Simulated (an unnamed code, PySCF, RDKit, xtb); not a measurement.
# CSO2F: a search for the lowest isomer, part 2 of 2

Task: start from the formula CSO2F (odd number of electrons), draw up candidate structures, narrow them down in stages, and characterise the one that lies lowest at 298.15 K.

xtb, the unnamed code and PySCF; isolated molecules. Earlier steps stand in the parts before.

## 11. c824a at CCSD(T)/def2-SVP

The input, input.yaml:

```yaml
crystal:
  periodic: [false, false, false]
  atoms:
    - symbol: C
      position_ang: [-2.019288, 0.884872, 1.043587]
    - symbol: F
      position_ang: [-2.590343, 1.973883, 1.510212]
    - symbol: O
      position_ang: [-1.716008, -0.041439, 1.701925]
    - symbol: O
      position_ang: [-1.811859, 0.936397, -0.289813]
    - symbol: S
      position_ang: [-2.233773, 2.236409, -1.239693]
basis:
  gaussian:
    orbitals: def2-SVP
magnetization:
  spin_polarized: true
  initial_magnetization: 1
correlation:
  method: ccsd_t
  frozen_orbitals: {S: 5, O: 1, F: 1, C: 1}
scf:
  omitted_lower_state_checks: [cluster_reference]
```

On the command line:

```sh
$ dft run input.yaml --threads 1 --pin off --max-ram 2610MiB --events-out events.jsonl --progress --plain --runs-dir runs
```

Output, cut to the lines that bear on the results:

```text
Warning: RAYON_NUM_THREADS=1 ignored (pool sized by the plan → 1); use --threads N
Functional definition: HF
  name "HF"
[...]
693 factors; integrals over basis functions are off by at most 1.2e-3 eV
[...]
mean field -18617.02413732 eV, -684.1630179744 hartree, gradient 4.4e-6 eV, S^2 0.760604; 4 other end points of the search recorded, 0 dependent functions left out
9 core orbitals not correlated: weight in the atoms' cores, before any rotation towards them, 1.000 or more for the frozen orbitals, at most 0.000 for the correlated occupied ones
reference -18617.02413732 eV, -684.1630179744 hartree; 15, 14 occupied and 50, 51 virtual orbitals, 693 factors
second order -20.90613519 eV of doubles, -0.00000000 eV of singles
cycle   1  -20.71282173 eV  change    1.9e-1 eV  update   1.2e-1
[...]
cycle  11  -21.45527934 eV  change    1.5e-5 eV  update   1.9e-5
perturbative correction -0.61971996 eV, -0.0227742884 hartree
Total energy: -18639.09913662 eV, -684.9742592355 hartree
Checks for a lower state left out: cluster_reference
```

Run time: 14 s. Hardware: 1 thread of Arm Neoverse V2, shared host.

## 12. Free energies and the winner

Energies in kcal/mol from c595a; G adds the thermal terms to the CCSD(T)/def2-SVP + MP2/def2-TZVPP - MP2/def2-SVP energy. The columns left of the relaxed level are at the tight-binding geometries.

| label | SMILES | spin | GFN2-xTB | HF/STO-3G | r2SCAN-D4/def2-SVP | PBE0-D3(BJ)/def2-SVP | HF/def2-SVP | MP2/def2-SVP | CCSD(T)/def2-SVP + MP2/def2-TZVPP - MP2/def2-SVP | G | share at equilibrium | T1 |
| --- | --- | --- | --- | --- | --- | --- | --- | --- | --- | --- | --- | --- |
| c595a | [O]SC(=O)F | doublet | 0.0 | 0.0 | 0.0 | 0.0 | 0.0 | 0.0 | 0.0 | 0.0 | 51.9 % | 0.029 |
| c595b | [O]SC(=O)F | doublet | -0.4 | 0.3 | 0.1 | 0.1 | 0.1 | 0.0 | 0.1 | 0.0 | 48.1 % | 0.030 |
| c170a | O=C(F)O[S] | doublet | -14.9 | -25.8 | -2.0 | -4.2 | -17.3 | -13.8 | 4.1 | 5.2 | < 0.1 % | 0.018 |
| c824a | O=C(F)O[S] | doublet | -14.0 | -22.7 | -0.3 | -2.6 | -14.3 | -11.3 | 6.5 | 7.3 | < 0.1 % | 0.018 |

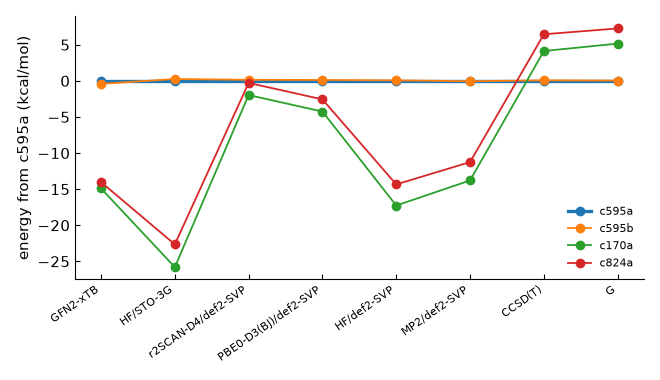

The finalists at each level, measured from c595a.

Lowest found: c595a, `[O]SC(=O)F`, a doublet of point group Cs. Bond lengths: C1–F2 1.315 Å, C1–O4 1.180 Å, C1–S5 1.815 Å, O3–S5 1.515 Å. Angles: F2–C1–O4 125.0°, F2–C1–S5 112.3°, O4–C1–S5 122.7°, C1–S5–O3 106.0°.

```xyz
5

C    -0.4511   -0.9941    1.3881
F    -1.4564   -0.2807    0.9288
O     0.1987    1.4274    2.2924
O    -0.3149   -2.1551    1.2261
S     0.7375    0.0117    2.3207
```

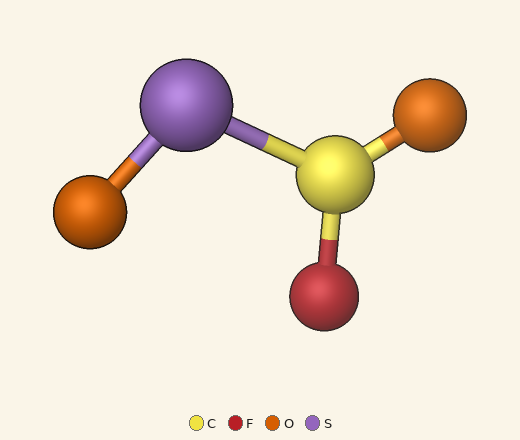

The lowest structure found, seen from a chosen angle (carbon yellow, fluorine red, oxygen orange, sulfur purple).

## 13. Density, orbitals and dipole (PBE0/def2-TZVPD)

The input, input.yaml:

```yaml
crystal:
  periodic: [false, false, false]
  atoms:
    - {symbol: C, position_ang: [-0.451107, -0.994059, 1.388134]}
    - {symbol: F, position_ang: [-1.456382, -0.280681, 0.928800]}
    - {symbol: O, position_ang: [0.198720, 1.427427, 2.292427]}
    - {symbol: O, position_ang: [-0.314874, -2.155051, 1.226138]}
    - {symbol: S, position_ang: [0.737541, 0.011698, 2.320736]}
basis:
  gaussian:
    orbitals: def2-TZVPD
magnetization:
  spin_polarized: true
  initial_magnetization: 1
hamiltonian:
  xc: {name: PBE0}
output: {forces: true, orbitals: {seedname: orbitals}}
```

On the command line:

```sh
$ dft run input.yaml --threads 1 --pin off --max-ram 2610MiB --events-out events.jsonl --progress --plain --runs-dir runs
```

Output, cut to the lines that bear on the results:

```text
Warning: RAYON_NUM_THREADS=1 ignored (pool sized by the plan → 1); use --threads N
[... 2 set-up lines as earlier in the session ...]
[...]
1054 factors; their error is unknown
[...]
mean field -18673.89178932 eV, -686.2528656390 hartree, gradient 2.8e-5 eV, S^2 0.758441; 0 other end points of the search recorded, 0 dependent functions left out
[...]
reference -18673.89183457 eV, -686.2528673018 hartree; 24, 23 occupied and 179, 180 virtual orbitals, 1054 factors
Total energy: -18673.89183457 eV, -686.2528673018 hartree
Atom 0 at    -0.451107    -0.994059     1.388134 Å, force     0.308905    -0.130762     0.159326 eV/Å
Atom 1 at    -1.456382    -0.280681     0.928800 Å, force    -0.122667    -0.002892    -0.074823 eV/Å
Atom 2 at     0.198720     1.427427     2.292427 Å, force     0.568882    -1.165755     0.099169 eV/Å
Atom 3 at    -0.314874    -2.155051     1.226138 Å, force    -0.050840     0.141755    -0.000822 eV/Å
Atom 4 at     0.737541     0.011698     2.320736 Å, force    -0.704281     1.157653    -0.182850 eV/Å
Dipole moment:     0.186969    -0.037860     0.105367 e Å
```

Run time: 13 s. Hardware: 1 thread of Arm Neoverse V2, shared host.

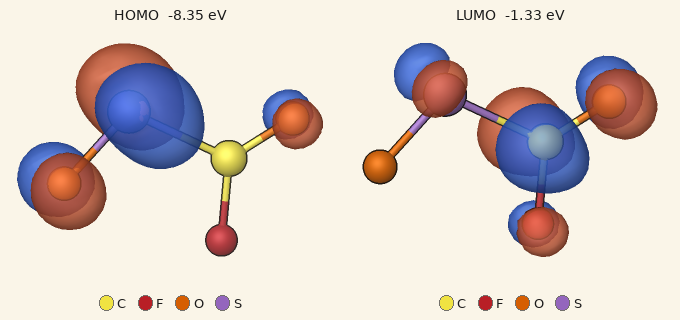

Frontier orbitals of this run (spin up), surfaces at ±0.2 Å^-3/2.

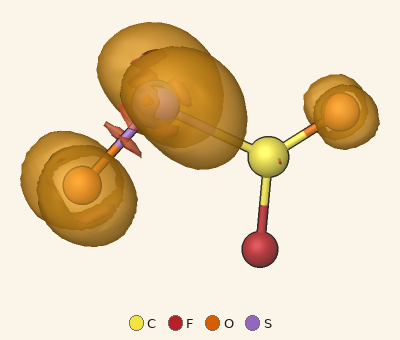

Spin density, surfaces at ±0.03 e/Å³.

## 14. Frequencies after a tight-binding relaxation (GFN2-xTB)

The input, start.xyz:

```xyz
5
c595a
C     -0.451107    -0.994059     1.388134
F     -1.456382    -0.280681     0.928800
O      0.198720     1.427427     2.292427
O     -0.314874    -2.155051     1.226138
S      0.737541     0.011698     2.320736
```

On the command line:

```sh
$ xtb start.xyz --gfn 2 --ohess tight --uhf 1
```

Output, cut to the lines that bear on the results:

```text
* xtb version 6.7.1
[...]
          :  # basis functions                  26          :
[...]
          :  # electrons                        29          :
[...]
          :  Hamiltonian                  GFN2-xTB          :
[...]
          :  net charge                          0          :
          :  unpaired electrons                  1          :
[...]
   *** convergence criteria satisfied after 11 iterations ***
[...]
   *** GEOMETRY OPTIMIZATION CONVERGED AFTER 9 ITERATIONS ***
[...]
   *** convergence criteria satisfied after 3 iterations ***
[...]
         ::                     SUMMARY                     ::
         :::::::::::::::::::::::::::::::::::::::::::::::::::::
         :: total energy             -18.185579400467 Eh    ::
         :: gradient norm              0.000061205061 Eh/a0 ::
         :: HOMO-LUMO gap              2.876920786325 eV    ::
         ::.................................................::
         :: SCC energy               -18.268124050155 Eh    ::
         :: -> isotropic ES            0.051877609860 Eh    ::
         :: -> anisotropic ES          0.005289734238 Eh    ::
         :: -> anisotropic XC         -0.006153425349 Eh    ::
         :: -> dispersion             -0.002818027995 Eh    ::
         :: repulsion energy           0.082544649688 Eh    ::
         :: add. restraining           0.000000000000 Eh    ::
         :: total charge              -0.000000000000 e     ::
         :::::::::::::::::::::::::::::::::::::::::::::::::::::
[...]
        15        1.0000           -0.4100704             -11.1586 (HOMO)
        16                         -0.3043458              -8.2817 (LUMO)
[...]
     #   Z          covCN         q      C6AA      α(0)
     1   6          2.608     0.342    21.202     7.530
     2   9          0.807    -0.159    10.821     3.886
     3   8          0.860    -0.337    20.453     6.064
     4   8          0.863    -0.282    19.466     5.915
     5  16          1.858     0.436   124.532    18.783
[...]
          | TOTAL ENERGY              -18.185579400472 Eh   |
          | TOTAL ENTHALPY            -18.165345331331 Eh   |
          | TOTAL FREE ENERGY         -18.200577113532 Eh   |
          | GRADIENT NORM               0.000061226466 Eh/α |
[...]
```

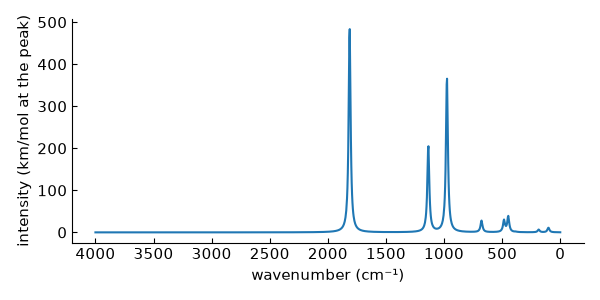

Harmonic infrared spectrum, unscaled, lines broadened by 10 cm⁻¹.

## 15. Electronic excitations (TD-PBE0/def2-SVPD)

The input, run.py:

```python
from pyscf import gto, dft, tdscf

mol = gto.Mole()
mol.atom = '''
C     -0.451107    -0.994059     1.388134
F     -1.456382    -0.280681     0.928800
O      0.198720     1.427427     2.292427
O     -0.314874    -2.155051     1.226138
S      0.737541     0.011698     2.320736
'''
mol.max_memory = 1860
mol.basis = 'def2-svpd'
mol.verbose = 3
mol.spin = 1
mol.charge = 0
mol.build()

myscf = dft.UKS(mol, xc='pbe0')
myscf = myscf.density_fit(auxbasis='def2-universal-jkfit')
myscf.grids.level = 2
myscf.max_cycle = 100
myscf.kernel()
if not myscf.converged:
    myscf = myscf.newton().run(myscf.mo_coeff, myscf.mo_occ)

e_tot = myscf.e_tot
print('E(%s) = %.9f' % ('PBE0', e_tot))

td = myscf.TDA()
td.nstates = 5
td.kernel()
td.analyze()
roots = td.e * 27.211386
osc = td.oscillator_strength()
print('state   eV      nm      f')
for i, (w, f) in enumerate(zip(roots, osc), 1):
    print('%3d %9.4f %8.1f %9.5f' % (i, w, 1239.842 / w, f))
```

On the command line:

```sh
$ OMP_NUM_THREADS=1 python run.py
```

Output:

```text
WARN: HOMO -0.247765917239372 >= LUMO -0.247765917239373

converged SCF energy = -685.779907334599  <S^2> = 0.75723164  2S+1 = 2.0072186
E(PBE0) = -685.779907335
Excitation energies (eV)
[1.85126258 4.29403861 4.95173701 5.22164758 5.33694614]

** Excitation energies and oscillator strengths **
state   eV      nm      f
  1    1.8513    669.7   0.00032
  2    4.2940    288.7   0.00010
  3    4.9517    250.4   0.04940
  4    5.2216    237.4   0.00023
  5    5.3369    232.3   0.00038
```

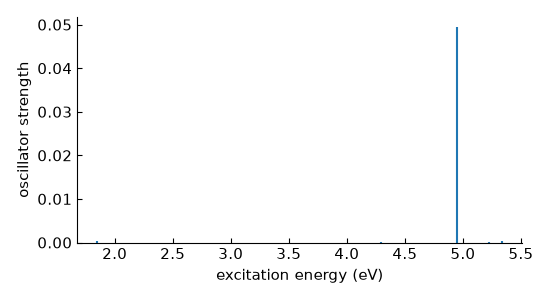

Vertical excitations as sticks.

The roots found:

| excited state | energy (eV) | strength |
| --- | --- | --- |
| 1 | 1.851 | 0.0003 |
| 2 | 4.294 | 0.0001 |
| 3 | 4.952 | 0.0494 |
| 4 | 5.222 | 0.0002 |
| 5 | 5.337 | 0.0004 |

## 16. The cation at the same geometry (PBE0/def2-TZVPD)

Changes to input.yaml since step 13:

```diff
@@ -9,9 +9,5 @@
 basis:
-  gaussian:
-    orbitals: def2-TZVPD
-magnetization:
-  spin_polarized: true
-  initial_magnetization: 1
-hamiltonian:
-  xc: {name: PBE0}
-output: {forces: true, orbitals: {seedname: orbitals}}
+  gaussian: {orbitals: def2-TZVPD}
+total_charge: 1
+hamiltonian: {xc: {name: PBE0}}
+magnetization: {spin_polarized: false, initial_magnetization: 0}
```

On the command line:

```sh
$ dft run input.yaml --threads 1 --pin off --max-ram 2610MiB --events-out events.jsonl --progress --plain --runs-dir runs
```

Output:

```text
Warning: RAYON_NUM_THREADS=1 ignored (pool sized by the plan → 1); use --threads N
[... 2 set-up lines as earlier in the session ...]
  parameter a = 0.25
  parameter kappa = 0.804
  parameter beta = 0.06672455060314922
  exchange = (1 - a)*pbe_x(kappa = kappa, mu = beta*pi^2/3) + a*exact_x
  correlation = pbe_c(beta = beta)
1054 factors; their error is unknown
mean field evaluation 1: about -18646.5661 eV, gradient 9.7e1 eV
mean field evaluation 2: about -18541.8710 eV, gradient 2.4e2 eV
mean field evaluation 4: about -18658.6212 eV, gradient 4.8e1 eV
mean field evaluation 8: about -18662.9401 eV, gradient 1.4e-1 eV
mean field evaluation 16: about -18662.9924 eV, gradient 7.3e-4 eV
mean field -18662.99244998 eV, -685.8523223060 hartree, gradient 3.5e-5 eV, S^2 0.000000; 0 other end points of the search recorded, 0 dependent functions left out
reference -18662.99248328 eV, -685.8523235299 hartree; 23, 23 occupied and 180, 180 virtual orbitals, 1054 factors
Total energy: -18662.99248328 eV, -685.8523235299 hartree
```

Run time: 6.6 s. Hardware: 1 thread of Arm Neoverse V2, shared host.

Difference from the parent: 10.90 eV. Only this spin of the product was run; a higher spin can lie lower.

## 17. The anion at the same geometry (PBE0/def2-TZVPD)

Changes to input.yaml since step 16:

```diff
@@ -9,5 +9,8 @@
 basis:
-  gaussian: {orbitals: def2-TZVPD}
-total_charge: 1
-hamiltonian: {xc: {name: PBE0}}
-magnetization: {spin_polarized: false, initial_magnetization: 0}
+  gaussian:
+    orbitals: def2-TZVPD
+total_charge: -1
+hamiltonian:
+  xc: {name: PBE0}
+scf:
+  lower_state_search: "off"
```

On the command line:

```sh
$ dft run input.yaml --threads 1 --pin off --max-ram 2610MiB --events-out events.jsonl --progress --plain --runs-dir runs
```

Output, cut to the lines that bear on the results:

```text
Warning: RAYON_NUM_THREADS=1 ignored (pool sized by the plan → 1); use --threads N
[... 2 set-up lines as earlier in the session ...]
[...]
1054 factors; their error is unknown
[...]
mean field -18676.15381990 eV, -686.3359937297 hartree, gradient 3.4e-6 eV, S^2 0.000000; 0 other end points of the search recorded, 0 dependent functions left out
reference -18676.15386331 eV, -686.3359953248 hartree; 24, 24 occupied and 179, 179 virtual orbitals, 1054 factors
Total energy: -18676.15386331 eV, -686.3359953248 hartree
Checks for a lower state left out: stability, starts, cluster_reference, orbital_swaps, neighbouring_geometries, increment
```

Wall time 4.2 s (1 thread of Arm Neoverse V2, shared host).

Parent less the species with the added electron: 2.26 eV.

## 18. The quartet at the same geometry (PBE0/def2-TZVPD)

Changes to input.yaml since step 17:

```diff
@@ -9,8 +9,4 @@
 basis:
-  gaussian:
-    orbitals: def2-TZVPD
-total_charge: -1
-hamiltonian:
-  xc: {name: PBE0}
-scf:
-  lower_state_search: "off"
+  gaussian: {orbitals: def2-TZVPD}
+magnetization: {spin_polarized: true, initial_magnetization: 3}
+hamiltonian: {xc: {name: PBE0}}
```

On the command line:

```sh
$ dft run input.yaml --threads 1 --pin off --max-ram 2610MiB --events-out events.jsonl --progress --plain --runs-dir runs
```

Output, cut to the lines that bear on the results:

```text
Warning: RAYON_NUM_THREADS=1 ignored (pool sized by the plan → 1); use --threads N
[... 7 set-up lines as earlier in the session ...]
1054 factors; their error is unknown
mean field evaluation 1: about -18660.0885 eV, gradient 4.7e1 eV
mean field evaluation 2: about -18584.4970 eV, gradient 1.3e2 eV
mean field evaluation 4: about -18666.6947 eV, gradient 2.3e1 eV
mean field evaluation 8: about -18668.7407 eV, gradient 5.6e-1 eV
mean field evaluation 16: about -18668.7998 eV, gradient 3.7e-3 eV
mean field evaluation 32: about -18667.6570 eV, gradient 7.1e0 eV
mean field -18668.79984131 eV, -686.0657400010 hartree, gradient 3.6e-5 eV, S^2 3.770356; 4 other end points of the search recorded, 0 dependent functions left out
reference -18668.79989173 eV, -686.0657418540 hartree; 25, 22 occupied and 178, 181 virtual orbitals, 1054 factors
Total energy: -18668.79989173 eV, -686.0657418540 hartree
```

It took 20 s on 1 thread of Arm Neoverse V2, shared host.

It lies 5.09 eV above the doublet.

## 19. Stability of the SCF solution (PBE0/def2-SVP)

The input, calc.py:

```python
# [O]SC(=O)F
from pyscf import gto, dft

mol = gto.M(
    atom='''
C       -0.451107      -0.994059       1.388134
F       -1.456382      -0.280681       0.928800
O        0.198720       1.427427       2.292427
O       -0.314874      -2.155051       1.226138
S        0.737541       0.011698       2.320736
''',
    max_memory=1860,
    basis='def2-svp',
    verbose=3,
    spin=1,
    charge=0,
)

ks = dft.UKS(mol)
ks.xc = 'pbe0'
ks = ks.density_fit(auxbasis='def2-universal-jkfit')
ks.grids.level = 3
ks.max_cycle = 100
ks.kernel()
if not ks.converged:
    ks = ks.newton().run(ks.mo_coeff, ks.mo_occ)

e_final = ks.e_tot
print('E = %.10f Eh' % e_final)
mo_i, mo_e, stable_i, stable_e = ks.stability(internal=True, external=True, return_status=True)
print('stable: internal', stable_i, 'external', stable_e)
```

On the command line:

```sh
$ OMP_NUM_THREADS=1 python calc.py
```

Output:

```text
WARN: HOMO -0.247290548313404 >= LUMO -0.247290548313406

converged SCF energy = -685.748639667424  <S^2> = 0.7552205  2S+1 = 2.0052137
E = -685.7486396674 Eh
<class 'pyscf.df.df_jk.DFUKS'> wavefunction is stable in the internal stability analysis
<class 'pyscf.df.df_jk.DFUKS'> wavefunction is stable in the real -> complex stability analysis
<class 'pyscf.df.df_jk.DFUKS'> wavefunction has an UHF/UKS -> GHF/GKS instability
stable: internal True external False
```

The stability test raises a flag; for an open shell a flag towards a general spinor solution can be the free rotation of the spin.

## 20. Outcome

The summary covers parts 1 to 2.

| quantity | value |
| --- | --- |
| lowest structure found | [O]SC(=O)F, doublet, Cs |
| next finalist | [O]SC(=O)F, doublet, 0.0 kcal/mol higher in G |
| share at equilibrium, among the finalists | 51.9 % |
| funnel | 20 starts, 15 minima at GFN2-xTB, 5 screening runs, 4 relaxed, 4 ranked |
| harmonic wavenumbers, lowest and highest (PBE0-D3(BJ)/def2-SVP) | 114 and 1951 cm⁻¹ |
| rotational constants, same geometry | 0.2854, 0.1142, 0.08157 cm⁻¹ |
| dipole moment (PBE0/def2-TZVPD) | 1.05 D |
| HOMO energy (highest over α and β) (PBE0/def2-TZVPD) | -8.35 eV |
| LUMO energy (lowest over α and β) (PBE0/def2-TZVPD) | -4.46 eV |
| lowest excitation (TD-PBE0/def2-SVPD) | 1.85 eV (f = 0.000) |
| strongest of the states computed, same level | 4.95 eV (f = 0.049) |
| vertical ionisation energy (to the singlet cation) | 10.90 eV |
| vertical electron affinity | 2.26 eV |
| vertical quartet less doublet | +5.09 eV |

What this shows: The lowest structure found is `[O]SC(=O)F`. The next finalist is drawn with the same bonds. At 0.0 kcal/mol the two aren't resolved. GFN2-xTB, HF/STO-3G, r2SCAN-D4/def2-SVP, PBE0-D3(BJ)/def2-SVP, HF/def2-SVP and MP2/def2-SVP favour the doublet O=C(F)O[S]. A loose complex, [F][S].[O][C][O] ‡, lay -4.1 kcal/mol from the best structure in one piece at the screening level; it was neither relaxed nor ranked, and may be the true minimum. The stability test raises a flag; for an open shell a flag towards a general spinor solution can be the free rotation of the spin. The search is not exhaustive (a finite list of starts, one conformer a finalist), so a lower isomer can't be ruled out.

‡ marks the bonded skeleton alone, with all bonds drawn single: no Lewis structure was assigned that passes a check against the bond lengths.
